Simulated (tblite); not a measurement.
## Geometry relaxation, with input and output: C4H2BrSe

- system: C4H2BrSe, multiplicity 2
- method: GFN2-xTB geometry optimisation, gas phase (tblite 0.8.0)

It belongs to a series of runs on one base structure; here: H removed from aryl C.

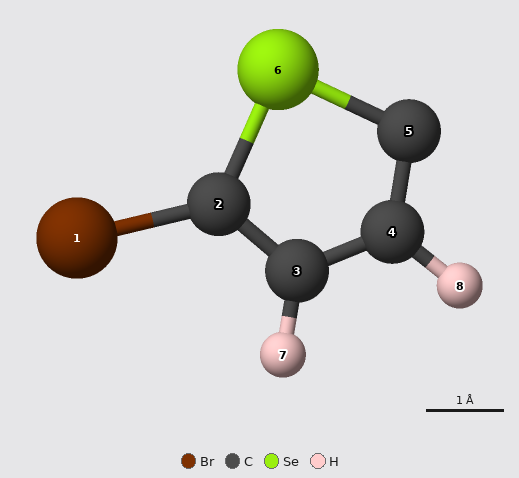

Fig. 1: The structure as given in the input (ball-and-stick view, seen on its broad side; atoms are numbered from 1 in the order of the input). Bond lengths as drawn: Br–C 1.91 Å, C–C 1.34 to 1.35 Å, C–H 1.11 to 1.13 Å and C–Se 1.90 to 1.93 Å.

### Input
```
{"job": {"kind": "relax", "xc": "GFN2-xTB", "basis": "xTB"}, "charge": 0, "multiplicity": 2}
Br     2.960200    -0.127400    -0.085200
C      1.089600     0.273800    -0.009300
C      0.075600    -0.616900    -0.063700
C     -1.186400    -0.136400     0.002700
C     -1.430100     1.167600     0.160900
Se     0.275400     2.007900     0.197700
H      0.282900    -1.703300    -0.189500
H     -2.058200    -0.855900    -0.038200
```

The first line tells a small driver script what to run in tblite; the rest is the geometry in Å.

Run on 1 CPU thread, shared host.

Run as:
```bash
OMP_NUM_THREADS=1 python <driver script> task.json out
```

### The program's output
```
step      E/eV     max force
  0    -453.99999    4.841
  1    -454.26531    1.487
  2    -454.32461    1.047
  3    -454.39276    0.769
  4    -454.41136    0.519
  5    -454.42141    0.218
  6    -454.42545    0.208
  7    -454.42940    0.194
  8    -454.43238    0.197
  9    -454.43489    0.156
 10    -454.43641    0.105
 11    -454.43720    0.086
 12    -454.43774    0.069
 13    -454.43816    0.055
 14    -454.43838    0.043
 15    -454.43849    0.031
 16    -454.43854    0.025
 17    -454.43859    0.023
 18    -454.43863    0.022
 19    -454.43867    0.025
 20    -454.43869    0.015
 21    -454.43869    0.006
```

### Trajectory as extended XYZ (Å, eV, eV/Å), 22 frames, from step=0 to step=21
```
8
Properties=species:S:1:pos:R:3:forces:R:3 step=0 energy=-453.99999
Br    2.9602   -0.1274   -0.0852   -0.7480   0.2940   0.0430
C     1.0896    0.2738   -0.0093   -0.1380   0.9670   0.1480
C     0.0756   -0.6169   -0.0637    2.7670  -2.6860  -0.4090
C    -1.1864   -0.1364    0.0027   -4.7600  -0.8790   0.0990
C    -1.4301    1.1676    0.1609    2.0520   0.3430  -0.0170
Se    0.2754    2.0079    0.1977    0.0720   0.3690   0.0160
H     0.2829   -1.7033   -0.1895   -0.2440   0.8550   0.1310
H    -2.0582   -0.8559   -0.0382    1.0000   0.7370  -0.0110
8
Properties=species:S:1:pos:R:3:forces:R:3 step=1 energy=-454.26531
Br    2.9495   -0.1233   -0.0846   -0.5260   0.3320   0.0400
C     1.0876    0.2876   -0.0072   -0.5490   0.1030   0.0690
C     0.1152   -0.6552   -0.0695   -0.9620   1.0270   0.0450
C    -1.2544   -0.1489    0.0042    0.9370   0.0420   0.0780
C    -1.4008    1.1725    0.1607    1.4030  -0.4780  -0.1160
Se    0.2764    2.0132    0.1979    0.1970   0.2160   0.0120
H     0.2795   -1.6911   -0.1876    0.1780  -0.7370  -0.0640
H    -2.0440   -0.8454   -0.0384   -0.6790  -0.5050  -0.0630
8
Properties=species:S:1:pos:R:3:forces:R:3 step=2 energy=-454.32461
Br    2.9422   -0.1188   -0.0841   -0.5050   0.3120   0.0370
C     1.0807    0.2901   -0.0062   -0.3320   0.2350   0.0700
C     0.1070   -0.6462   -0.0695   -0.5670   0.0150  -0.0560
C    -1.2491   -0.1495    0.0052    0.3460  -0.4490   0.0250
C    -1.3811    1.1671    0.1592    1.0450  -0.0440  -0.0560
Se    0.2789    2.0163    0.1981    0.2790   0.2440   0.0150
H     0.2813   -1.6989   -0.1882    0.0800  -0.1230   0.0020
H    -2.0509   -0.8506   -0.0392   -0.3460  -0.1890  -0.0370
8
Properties=species:S:1:pos:R:3:forces:R:3 step=3 energy=-454.39276
Br    2.9189   -0.1049   -0.0824   -0.3510   0.2580   0.0290
C     1.0645    0.3014   -0.0029   -0.3050  -0.0340   0.0230
C     0.0879   -0.6435   -0.0720    0.4470  -0.6170  -0.1020
C    -1.2431   -0.1658    0.0071   -0.3710  -0.1290   0.0300
C    -1.3283    1.1620    0.1563    0.1800  -0.0920  -0.0290
Se    0.2898    2.0271    0.1987    0.4330   0.1610   0.0060
H     0.2849   -1.7076   -0.1884    0.0280   0.3200   0.0380
H    -2.0655   -0.8593   -0.0410   -0.0610   0.1320   0.0050
8
Properties=species:S:1:pos:R:3:forces:R:3 step=4 energy=-454.41136
Br    2.9050   -0.0958   -0.0813   -0.2350   0.2290   0.0230
C     1.0528    0.3040   -0.0014   -0.0610  -0.0610   0.0060
C     0.0883   -0.6489   -0.0742    0.2090  -0.4710  -0.0590
C    -1.2460   -0.1710    0.0085   -0.1910  -0.1810  -0.0020
C    -1.3059    1.1567    0.1545   -0.1680   0.0540  -0.0010
Se    0.3004    2.0334    0.1990    0.3860   0.0580   0.0000
H     0.2869   -1.7077   -0.1881    0.0780   0.1770   0.0160
H    -2.0727   -0.8612   -0.0416   -0.0190   0.1950   0.0180
8
Properties=species:S:1:pos:R:3:forces:R:3 step=5 energy=-454.42141
Br    2.8926   -0.0859   -0.0802   -0.0850   0.1880   0.0160
C     1.0451    0.3040   -0.0004    0.0130  -0.1100  -0.0080
C     0.0896   -0.6571   -0.0761   -0.0170  -0.0980   0.0000
C    -1.2481   -0.1766    0.0093    0.0190   0.0010  -0.0050
C    -1.2956    1.1539    0.1534   -0.2090   0.0220  -0.0010
Se    0.3137    2.0377    0.1992    0.1960  -0.0960  -0.0100
H     0.2902   -1.7071   -0.1879    0.1310  -0.0740  -0.0150
H    -2.0784   -0.8595   -0.0417   -0.0480   0.1670   0.0210
8
Properties=species:S:1:pos:R:3:forces:R:3 step=6 energy=-454.42545
Br    2.8866   -0.0789   -0.0796    0.0080   0.1560   0.0110
C     1.0422    0.3018   -0.0002    0.0170  -0.1000  -0.0090
C     0.0899   -0.6617   -0.0768   -0.0990   0.0360   0.0200
C    -1.2484   -0.1781    0.0095    0.0690   0.0620  -0.0040
C    -1.2957    1.1530    0.1529   -0.1030   0.0330  -0.0010
Se    0.3220    2.0375    0.1990    0.0430  -0.1580  -0.0120
H     0.2938   -1.7082   -0.1881    0.1310  -0.1600  -0.0240
H    -2.0814   -0.8559   -0.0413   -0.0660   0.1310   0.0190
8
Properties=species:S:1:pos:R:3:forces:R:3 step=7 energy=-454.42940
Br    2.8812   -0.0688   -0.0787    0.1070   0.1120   0.0040
C     1.0397    0.2976   -0.0002    0.0030  -0.0700  -0.0060
C     0.0889   -0.6665   -0.0771   -0.1140   0.0510   0.0220
C    -1.2480   -0.1784    0.0097    0.0540   0.1050  -0.0010
C    -1.2980    1.1532    0.1525    0.0450   0.0310  -0.0040
Se    0.3307    2.0337    0.1986   -0.1070  -0.1620  -0.0090
H     0.3000   -1.7120   -0.1888    0.0900  -0.1520  -0.0220
H    -2.0855   -0.8493   -0.0405   -0.0790   0.0850   0.0150
8
Properties=species:S:1:pos:R:3:forces:R:3 step=8 energy=-454.43238
Br    2.8791   -0.0587   -0.0779    0.1560   0.0750   0.0000
C     1.0380    0.2929   -0.0004   -0.0150  -0.0580  -0.0040
C     0.0869   -0.6710   -0.0771   -0.0640   0.0150   0.0140
C    -1.2477   -0.1771    0.0097    0.0030   0.0590  -0.0020
C    -1.2996    1.1543    0.1521    0.1320   0.0380  -0.0040
Se    0.3358    2.0278    0.1982   -0.1690  -0.1010  -0.0020
H     0.3063   -1.7168   -0.1896    0.0290  -0.0890  -0.0130
H    -2.0898   -0.8420   -0.0396   -0.0730   0.0600   0.0110
8
Properties=species:S:1:pos:R:3:forces:R:3 step=9 energy=-454.43489
Br    2.8803   -0.0481   -0.0772    0.1490   0.0470  -0.0020
C     1.0363    0.2875   -0.0006    0.0030  -0.0310  -0.0010
C     0.0844   -0.6755   -0.0769   -0.0100  -0.0550   0.0010
C    -1.2478   -0.1753    0.0097   -0.0320   0.0110  -0.0020
C    -1.2990    1.1563    0.1518    0.1370   0.0000  -0.0080
Se    0.3373    2.0209    0.1978   -0.1410  -0.0040   0.0060
H     0.3124   -1.7223   -0.1906   -0.0410  -0.0040  -0.0010
H    -2.0949   -0.8340   -0.0385   -0.0660   0.0370   0.0070
8
Properties=species:S:1:pos:R:3:forces:R:3 step=10 energy=-454.43641
Br    2.8838   -0.0406   -0.0768    0.1000   0.0330  -0.0020
C     1.0356    0.2836   -0.0008    0.0120  -0.0250   0.0000
C     0.0825   -0.6792   -0.0768    0.0410  -0.0480  -0.0050
C    -1.2483   -0.1740    0.0096   -0.0380  -0.0590  -0.0060
C    -1.2964    1.1574    0.1514    0.0680  -0.0190  -0.0070
Se    0.3358    2.0167    0.1976   -0.0530   0.0600   0.0100
H     0.3154   -1.7259   -0.1912   -0.0790   0.0260   0.0040
H    -2.0994   -0.8283   -0.0376   -0.0500   0.0310   0.0050
8
Properties=species:S:1:pos:R:3:forces:R:3 step=11 energy=-454.43720
Br    2.8875   -0.0365   -0.0767    0.0470   0.0300   0.0000
C     1.0355    0.2812   -0.0008    0.0370   0.0030   0.0030
C     0.0820   -0.6812   -0.0767    0.0360  -0.0380  -0.0060
C    -1.2489   -0.1745    0.0094   -0.0090  -0.0480  -0.0040
C    -1.2936    1.1574    0.1511   -0.0040  -0.0530  -0.0090
Se    0.3340    2.0157    0.1978    0.0200   0.0640   0.0080
H     0.3153   -1.7276   -0.1914   -0.0830   0.0210   0.0050
H    -2.1026   -0.8251   -0.0372   -0.0450   0.0200   0.0030
8
Properties=species:S:1:pos:R:3:forces:R:3 step=12 energy=-454.43774
Br    2.8907   -0.0334   -0.0766    0.0070   0.0280   0.0010
C     1.0362    0.2800   -0.0008    0.0290   0.0080   0.0030
C     0.0821   -0.6828   -0.0767    0.0380   0.0170  -0.0010
C    -1.2492   -0.1755    0.0093    0.0100  -0.0540  -0.0040
C    -1.2917    1.1562    0.1507   -0.0420  -0.0350  -0.0060
Se    0.3329    2.0163    0.1980    0.0530   0.0310   0.0030
H     0.3136   -1.7285   -0.1915   -0.0680  -0.0100   0.0010
H    -2.1055   -0.8230   -0.0368   -0.0270   0.0150   0.0020
8
Properties=species:S:1:pos:R:3:forces:R:3 step=13 energy=-454.43816
Br    2.8935   -0.0303   -0.0765   -0.0180   0.0240   0.0010
C     1.0371    0.2791   -0.0007    0.0310   0.0270   0.0050
C     0.0830   -0.6835   -0.0768    0.0120   0.0230   0.0000
C    -1.2493   -0.1773    0.0091    0.0300  -0.0040   0.0010
C    -1.2908    1.1547    0.1502   -0.0440  -0.0320  -0.0050
Se    0.3331    2.0173    0.1982    0.0480  -0.0140  -0.0020
H     0.3109   -1.7295   -0.1916   -0.0470  -0.0240  -0.0010
H    -2.1085   -0.8210   -0.0365   -0.0130   0.0000   0.0000
8
Properties=species:S:1:pos:R:3:forces:R:3 step=14 energy=-454.43838
Br    2.8948   -0.0279   -0.0765   -0.0190   0.0190   0.0010
C     1.0382    0.2790   -0.0006    0.0060   0.0130   0.0030
C     0.0838   -0.6840   -0.0768    0.0090   0.0340   0.0020
C    -1.2489   -0.1784    0.0090    0.0200  -0.0010   0.0010
C    -1.2910    1.1533    0.1499   -0.0170   0.0040  -0.0010
Se    0.3341    2.0175    0.1983    0.0210  -0.0370  -0.0030
H     0.3085   -1.7304   -0.1916   -0.0300  -0.0270  -0.0010
H    -2.1105   -0.8197   -0.0363    0.0100  -0.0040  -0.0010
8
Properties=species:S:1:pos:R:3:forces:R:3 step=15 energy=-454.43849
Br    2.8950   -0.0263   -0.0764   -0.0090   0.0150   0.0000
C     1.0387    0.2791   -0.0005    0.0010   0.0070   0.0030
C     0.0844   -0.6838   -0.0768   -0.0040   0.0050   0.0000
C    -1.2485   -0.1790    0.0090    0.0120   0.0180   0.0020
C    -1.2914    1.1528    0.1497    0.0050   0.0050  -0.0010
Se    0.3350    2.0169    0.1983   -0.0010  -0.0310  -0.0020
H     0.3070   -1.7312   -0.1916   -0.0220  -0.0100   0.0000
H    -2.1112   -0.8190   -0.0362    0.0190  -0.0100  -0.0020
8
Properties=species:S:1:pos:R:3:forces:R:3 step=16 energy=-454.43854
Br    2.8949   -0.0253   -0.0764    0.0000   0.0120   0.0000
C     1.0391    0.2792   -0.0004   -0.0080  -0.0080   0.0010
C     0.0847   -0.6838   -0.0768   -0.0040  -0.0040  -0.0010
C    -1.2481   -0.1789    0.0090    0.0000   0.0090   0.0010
C    -1.2917    1.1527    0.1496    0.0140   0.0130   0.0000
Se    0.3354    2.0160    0.1983   -0.0080  -0.0120   0.0000
H     0.3059   -1.7317   -0.1916   -0.0180  -0.0010   0.0010
H    -2.1111   -0.8188   -0.0362    0.0230  -0.0090  -0.0020
8
Properties=species:S:1:pos:R:3:forces:R:3 step=17 energy=-454.43859
Br    2.8949   -0.0243   -0.0763    0.0060   0.0090   0.0000
C     1.0392    0.2792   -0.0003   -0.0070  -0.0150   0.0000
C     0.0848   -0.6837   -0.0769   -0.0080  -0.0150  -0.0010
C    -1.2478   -0.1787    0.0090   -0.0060   0.0070   0.0010
C    -1.2916    1.1529    0.1495    0.0120   0.0100  -0.0010
Se    0.3356    2.0151    0.1982   -0.0060   0.0080   0.0020
H     0.3046   -1.7321   -0.1916   -0.0130   0.0060   0.0010
H    -2.1105   -0.8189   -0.0362    0.0210  -0.0090  -0.0020
8
Properties=species:S:1:pos:R:3:forces:R:3 step=18 energy=-454.43863
Br    2.8950   -0.0230   -0.0763    0.0090   0.0060  -0.0010
C     1.0392    0.2789   -0.0002   -0.0050  -0.0180  -0.0010
C     0.0847   -0.6839   -0.0769   -0.0070  -0.0150   0.0000
C    -1.2476   -0.1784    0.0091   -0.0090   0.0010   0.0000
C    -1.2914    1.1532    0.1494    0.0040   0.0070   0.0000
Se    0.3357    2.0144    0.1982    0.0020   0.0220   0.0030
H     0.3029   -1.7325   -0.1916   -0.0070   0.0040   0.0010
H    -2.1095   -0.8192   -0.0363    0.0140  -0.0080  -0.0010
8
Properties=species:S:1:pos:R:3:forces:R:3 step=19 energy=-454.43867
Br    2.8953   -0.0218   -0.0763    0.0070   0.0030  -0.0010
C     1.0392    0.2783   -0.0001   -0.0010  -0.0120  -0.0010
C     0.0845   -0.6842   -0.0769   -0.0060  -0.0090   0.0010
C    -1.2474   -0.1781    0.0091   -0.0080   0.0010  -0.0010
C    -1.2910    1.1536    0.1493   -0.0040   0.0030   0.0000
Se    0.3359    2.0142    0.1983    0.0080   0.0230   0.0030
H     0.3012   -1.7329   -0.1916   -0.0010  -0.0010   0.0000
H    -2.1085   -0.8197   -0.0364    0.0040  -0.0080  -0.0010
8
Properties=species:S:1:pos:R:3:forces:R:3 step=20 energy=-454.43869
Br    2.8956   -0.0210   -0.0763    0.0040   0.0010  -0.0010
C     1.0391    0.2778   -0.0001    0.0010  -0.0030   0.0000
C     0.0843   -0.6845   -0.0769   -0.0020  -0.0010   0.0020
C    -1.2474   -0.1778    0.0092   -0.0040   0.0010  -0.0010
C    -1.2908    1.1538    0.1492   -0.0060   0.0020   0.0000
Se    0.3361    2.0144    0.1984    0.0080   0.0120   0.0020
H     0.3002   -1.7332   -0.1915    0.0020  -0.0050  -0.0010
H    -2.1079   -0.8201   -0.0365   -0.0030  -0.0060  -0.0010
8
Properties=species:S:1:pos:R:3:forces:R:3 step=21 energy=-454.43869
Br    2.8957   -0.0207   -0.0764    0.0020   0.0000  -0.0010
C     1.0391    0.2776   -0.0001    0.0010   0.0010   0.0000
C     0.0841   -0.6846   -0.0769   -0.0010   0.0020   0.0010
C    -1.2476   -0.1778    0.0092   -0.0020   0.0020  -0.0010
C    -1.2908    1.1539    0.1492   -0.0030   0.0010   0.0000
Se    0.3363    2.0147    0.1984    0.0050   0.0020   0.0010
H     0.3000   -1.7334   -0.1916    0.0020  -0.0040  -0.0010
H    -2.1078   -0.8204   -0.0365   -0.0040  -0.0040   0.0000
```

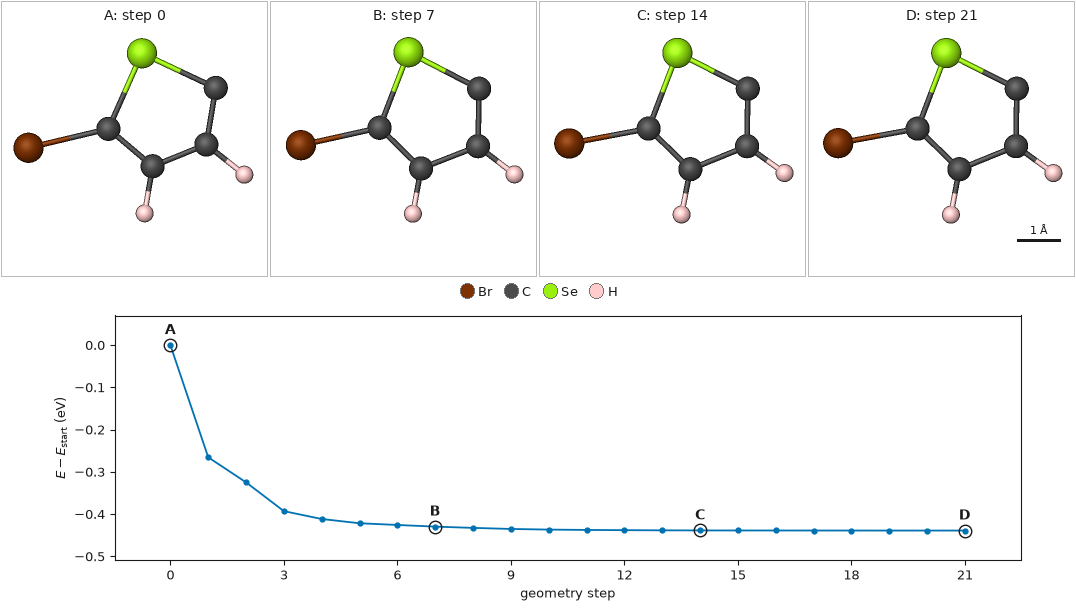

Fig. 2: Frames of the relaxation (ball-and-stick view, seen on its broad side) above the curves, on which the letters mark them (steps are counted from 0).

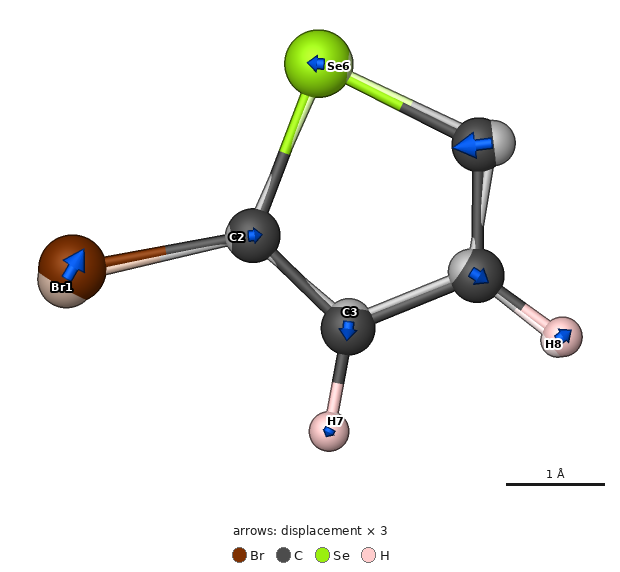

Fig. 3: Start (faint) and end (solid) with the displacements as blue arrows, magnified 3 times (ball-and-stick view, seen on its broad side). The two geometries are laid on each other by the best rigid fit. The atom that moves furthest after the best rigid fit is C5 (0.14 Å). By element the largest moves are C 0.14 Å, Br 0.12 Å, Se 0.06 Å, H 0.06 Å. Among the contacts that change: C3–C4 1.352 → 1.427 Å, C5–Se6 1.902 → 1.841 Å, C4–H8 1.131 → 1.075 Å, C2–Se6 1.927 → 1.884 Å. Among the angles that change: C4–C5–Se6 105.7° → 116.0°, C3–C4–C5 121.5° → 112.9°, C3–C2–Se6 106.3° → 113.4°. Over 21 geometry steps the energy falls by 0.439 eV. Largest force component: 4.8 eV/Å at the start, 0.005 eV/Å at the end. (Atoms are counted from 1 in the order of the input.)

### Key numbers

```json
{"quantity": "outcome", "value": "converged"}
{"quantity": "total energy", "value": "−454.4387 eV"}
{"quantity": "peak memory", "value": "0.18 GiB"}
```

Run time: the GFN2-xTB geometry optimisation behind this (8 atoms in its input) took 0.09 s (wall time) on one thread of Arm Neoverse V2. The machine was shared with other jobs, which can slow a run.
